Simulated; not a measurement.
## Single-point calculation, with input and output: RuSe2 (part 1 of 2)

System: RuSe2 (R-3m, 3 atoms in the cell).
Method: DFT PBE+U, scalar-relativistic, plane waves, PAW, Ueff = 5 eV on Ru atom 1 d.

The structure was built on a prototype by a generator; it need not be a known phase. The run did not end well. It belongs to a series of runs on one base structure; here: random orbitals: random, fewer filling. Figures and captions count atoms from 1; the log counts them from 0 in places.

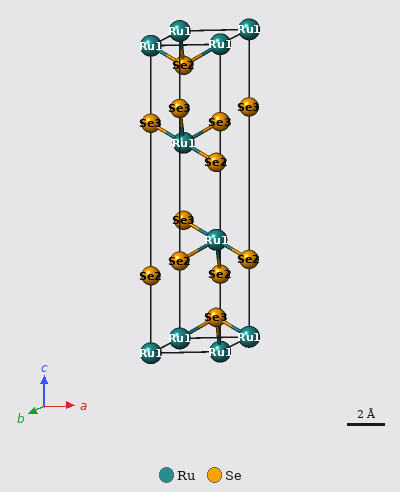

Figure 1. The input geometry (ball-and-stick view of the cell 3 times as large as that of the calculation, set on its symmetry axes, seen at an oblique angle; atoms are numbered from 1 in the order of the input).

### Input
```yaml
crystal:
  lattice:
    - [1.91005305, 1.10276964, 5.77480974]
    - [-1.91005305, 1.10276964, 5.77480974]
    - [0.0, -2.20553929, 5.77480974]
  atoms:
    - { symbol: Ru, position: [0.0, 0.0, 0.0], spin: 3.0 }
    - { symbol: Se, position: [0.252, 0.252, 0.252] }
    - { symbol: Se, position: [0.748, 0.748, 0.748] }
basis:
  ecutwfc: 420
  ecutrho_ratio: 4
kpoints:
  mp_grid: { grid: [6, 6, 6] }
hamiltonian:
  xc: pbe
  hubbard:
    sites:
      - { site: 0, l: d, u_eff: 5.0, starting_ns: [{ spin: up, occupation_matrix: s0up }, { spin: down, occupation_matrix: s0down }] }
    occupation_matrices:
      s0up:
        matrix:
          - [0.72444, -0.00261, 0.37718, -0.0241, -0.17357]
          - [-0.00261, 0.96152, -0.00713, 0.08091, -0.03718]
          - [0.37718, -0.00713, 0.37598, 0.14389, 0.22008]
          - [-0.0241, 0.08091, 0.14389, 0.18842, 0.32218]
          - [-0.17357, -0.03718, 0.22008, 0.32218, 0.69964]
      s0down:
        matrix:
          - [0.02, 0.0, 0.0, 0.0, 0.0]
          - [0.0, 0.02, 0.0, 0.0, 0.0]
          - [0.0, 0.0, 0.02, 0.0, 0.0]
          - [0.0, 0.0, 0.0, 0.02, 0.0]
          - [0.0, 0.0, 0.0, 0.0, 0.02]
    ns_hold: { iters: 12 }
scf:
  occupations: { method: gaussian, width: 0.05 }
  lower_state_search: "off"
  max_iter: 150
output:
  forces: true
  stress: true
  eigenvalues: true
  populations: true
  hubbard: { sites: [{ site: 0, l: d }] }
magnetization:
  spin_polarized: true
```

Machine: 2 threads of Arm Neoverse N1, 16 GiB of memory available, shared host.

Launched with:
```bash
dft run input.yaml --threads 2 --pin off --max-ram 3072MiB --backend cpu --events-out ev --progress --plain --runs-dir out
```

### Output
```
Warning: crystal.symmetry: narrowed to the stabiliser of the occupation matrices — unitary ops 12 → 2; lowered by the specified shell (site 0, l: d); largest admitted image defect 4.4e-16, smallest excluded 5.7e-1 — at a splitting's scale: the group the occupation matrices' own texture admits
basis.fft_grid_basis auto: the FFT boxes are laid along the combinations [[1, 0, -1], [0, 1, -1], [0, 0, 1]] of the cell's own vectors, 3.820, 3.820 and 6.182 Å long. The dense box has 27×27×45 points. Along the cell's own vectors, as sized, it would have 45×45×45, 2.78 times as many. Of the 12 symmetry operations that the crystal satisfies within crystal.symmetry.tolerance (time reversal apart; of a slab, those that keep its plane) the dense box along the cell's own vectors carries 12, and the one as laid loses 8 of those. basis.fft_grid_basis: typed keeps the cell's own vectors: state it where this run's energies or levels are differenced outside the engine with another run's, or held beside a run that keeps those vectors.
Ru: projections on atomic orbitals take those of the free atom [Ar 3d10] 4s2 4p6 4d7 5s1, of charge +0.00 (hamiltonian.pseudopotentials.projection_atoms); the dataset's partial waves leave at most 8.1e-6 of an orbital's norm unspanned inside its sphere
Se: projections on atomic orbitals take those of the free atom [Ar] 3d10 4s2 4p4, of charge +0.00 (hamiltonian.pseudopotentials.projection_atoms); the dataset's partial waves leave at most 2.3e-6 of an orbital's norm unspanned inside its sphere
Engine: dft, aarch64-unknown-linux-gnu
Pseudopotentials: kind: paw
Pseudopotential: Ru, paw, valence charge 16, recommended cutoff 420 eV (normal), Ru.paw
Pseudopotential: Se, paw, valence charge 16, recommended cutoff 420 eV (normal), Se.paw
Functional definition: PBE
  parameter kappa = 0.804
  parameter beta = 0.06672455060314922
  exchange = pbe_x(kappa = kappa, mu = beta*pi^2/3)
  correlation = pbe_c(beta = beta)
Crystal: 3 atoms, lattice volume = 72.983 Å³
Basis set: ecut = 420 eV, 1435 PW (Γ), FFT grids on a1−a3, a2−a3, a3, exchange–correlation on 54×54×90 points (8 copies of the dense FFT grid, shifted against one another)
Bands: 31, of which v1, the nominal top of the filled ones, is band 24 counted from 1 (23 counted from 0)
Symmetry: 2 space group operations
k-points: 112 of 216
Non-local potential: Ru, projectors of the file, l = 0: 3, l = 1: 2, l = 2: 2, l = 3: 1
Non-local potential: Se, projectors of the file, l = 0: 2, l = 1: 2, l = 2: 3, l = 3: 1
PAW form: soft (Blöchl's): semilocal exchange-correlation on the pseudo side does not see the compensation charge
PAW one-centre angular grid: Ru, 590 points (default); XC on 64 Gauss nodes
PAW one-centre angular grid: Se, 590 points (default); XC on 64 Gauss nodes
Initial density: superposition of atomic densities (chi_scale 0.1, normalization cell)
Starting moments: Σ|m| = 3 μB on 1 of 3 sites
Initial wavefunctions: pseudopotential atomic-orbital guess
Functional: x = pbe(κ = 0.804, μ = 0.2195149727645171), c = pbe(β = 0.06672455060314922)
```

Time and hardware: the run behind this (3 atoms in its input) was stopped at its time limit after 7.4 min of wall time on 2 threads of Arm Neoverse N1. The machine was shared, so the time is rough. The program was a development build.
